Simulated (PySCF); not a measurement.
## Electronic structure of C2H3LaO2 (charge +2) in real space

Input file:

```
mol = gto.M(atom='''
La     0.01702     0.00000    -0.63313
O      1.09111     0.00000     1.34179
O     -1.10382     0.00000     1.32258
C     -0.01511     0.00000     2.05695
C     -0.02513     0.00000     3.52397
H     -1.05207     0.00000     3.91510
H      0.54395    -0.88155     3.88519
H      0.54395     0.88155     3.88519''',
    basis={'La': 'lcecp-1-SVP', 'O': 'def2-SVP', 'C': 'def2-SVP', 'H': 'def2-SVP'},
    ecp={'La': 'lcecp-1-SVP'},
    charge=2, spin=0)
mf = dft.RKS(mol, xc='TPSS')
mf.grids.atom_grid = (75, 302)  # f atoms: at least (60, 302), unpruned
mf = mf.density_fit()  # La AutoAux, O def2-universal-JKFIT, C def2-universal-JKFIT, H def2-universal-JKFIT
mf.conv_tol = 1e-09; mf.max_cycle = 55
mf.kernel(dm0)
```

Launched as:

```sh
OMP_NUM_THREADS=2 python run.py
```

Core potentials replace the inner electrons of La.

Theory: RKS TPSS, La lcecp-1-SVP with ECP46, O def2-SVP, C def2-SVP, H def2-SVP; non-relativistic Hamiltonian with scalar-relativistic core potentials where named; density fitting in PySCF 2.14.0.

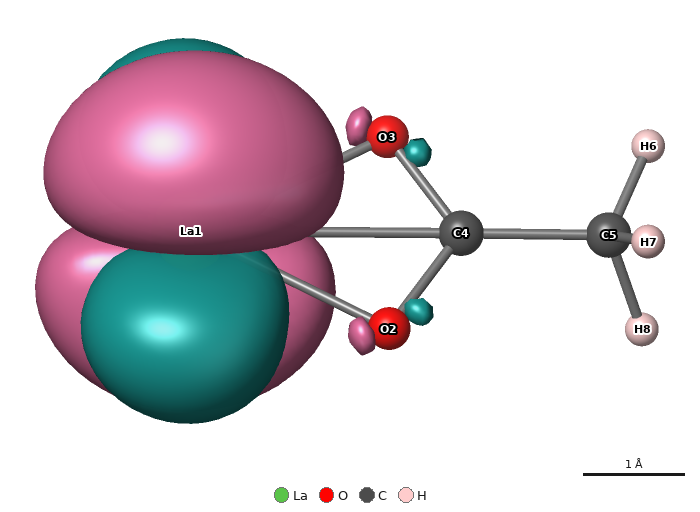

Figure 1. The LUMO at ±0.1 Å⁻³ᐟ² (teal and pink are the two phases), seen at a tilt.

### What is the character of this orbital?

Its weight (Hirshfeld) is mainly on La1 (about 95 %). Its energy is −13.18 eV.

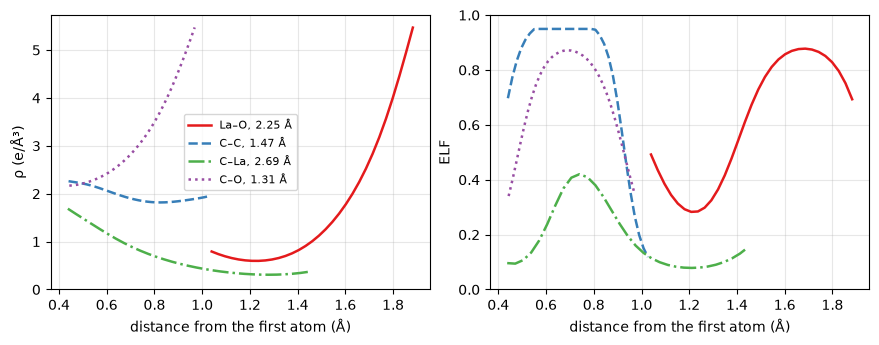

Figure 2. Electron density and ELF along straight lines between neighbouring atoms. The curves leave out the atomic cores.

### Compare the contacts.

La–O (2.25 Å): ρ is about 0.66 e/Å³ halfway; the ELF is about 0.35 at the midpoint: a closed-shell, largely ionic contact.
C–C (1.47 Å): the density is about 1.9 e/Å³ at the midpoint; the ELF peaks at about 0.95 between the atoms (localised, covalent bonding).
C–La (2.69 Å): ρ at the midpoint is about 0.32 e/Å³; the ELF is about 0.10 at the midpoint.
C–O (1.31 Å): ρ at the midpoint is about 2.6 e/Å³; the ELF peaks at about 0.85 between the atoms, as expected for a polar covalent bond.

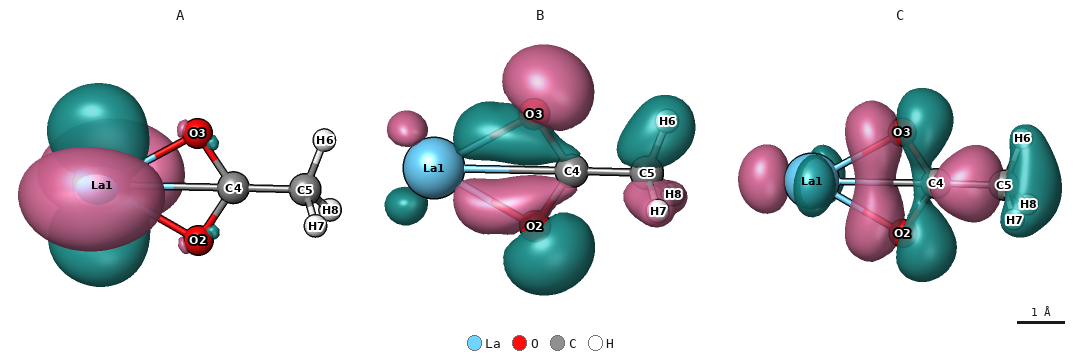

Figure 3. Three frontier orbitals at ±0.1 Å⁻³ᐟ² (teal and pink are the two phases), in no order.

### Which picture is the HOMO−1, the HOMO and the LUMO?

C is the HOMO−1 (−17.66 eV). It lies mainly on O2 (about 25 %), O3 (about 25 %), C5 (about 15 %), C4 (about 15 %) and La1 (about 15 %). B is the HOMO (−17.27 eV). It lies mainly on O3 (about 40 %) and O2 (about 35 %); largely a combination of lone pairs on O3 and O2. A is the LUMO (−13.18 eV). Its weight (Hirshfeld) is mainly on La1 (about 95 %).

### What is the HOMO–LUMO gap?

4.09 eV between the orbital energies.

The PySCF run behind this (8 atoms in its input) needed 49 s of wall time on 2 threads of Arm Neoverse N1. The host was shared with other jobs, which can slow a run.
